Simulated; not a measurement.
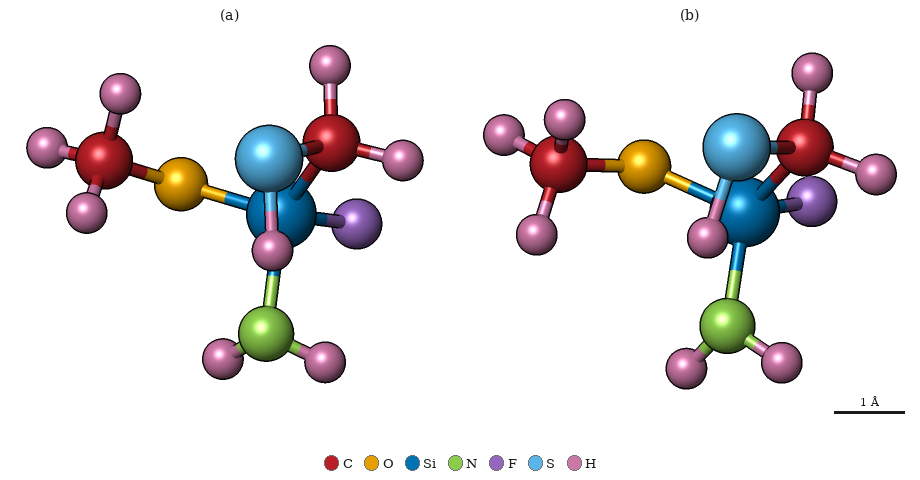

The structure of C$_{2}$H$_{8}$FNOSSi before (left) and after (right) a relaxation, at one scale.

A ball-and-stick model, seen at a tilt.

The run was meant to prepare an end point of a later path (inversion) calculation, from a guessed geometry; whether the relaxed structure still is that end point isn't judged here.

Theory: RKS BLYP-D4/def2-SVP. (no spin polarisation; force threshold 0.015 eV/Å; at most 40 steps)

Describe what moved and what it gained.

Answer. Over 13 accepted moves (14 points after the start) the energy falls by 19.1 kcal/mol. The largest force component goes from 4.6 to 0.0084 eV/Å. The line search rejected the trial step at point 5 of the run, counted from 0. The atom that moves furthest after the best rigid fit is an H atom (0.56 Å). Largest moves by element: H 0.56 Å, F 0.39 Å, O 0.28 Å, C 0.20 Å, S 0.20 Å, N 0.12 Å. Some distances before and after: H–N 0.944 → 1.024 Å, C–H 1.034 → 1.109 Å, N–Si 1.786 → 1.732 Å, C–S 1.813 → 1.863 Å. Among the angles between lasting bonds that change: Si–N–H 104.9° → 119.1°, N–Si–F 100.3° → 114.0°, Si–N–H 107.0° → 119.6°. Among other motions, groups turn about O–Si by about 20°, N–Si by about 20°.

Cost: the BLYP-D4/def2-SVP relaxation behind this (15 atoms in its input) took 63 s on 2 threads of Intel Xeon Platinum 8259CL (Skylake/Cascade Lake), with a peak memory of 0.25 GiB. Launch command: `dft run input.yaml --threads 2 --pin off --max-ram 3072MiB --backend cpu --events-out ev --progress --plain --runs-dir out`. The host was shared with other jobs. The program was a development build.
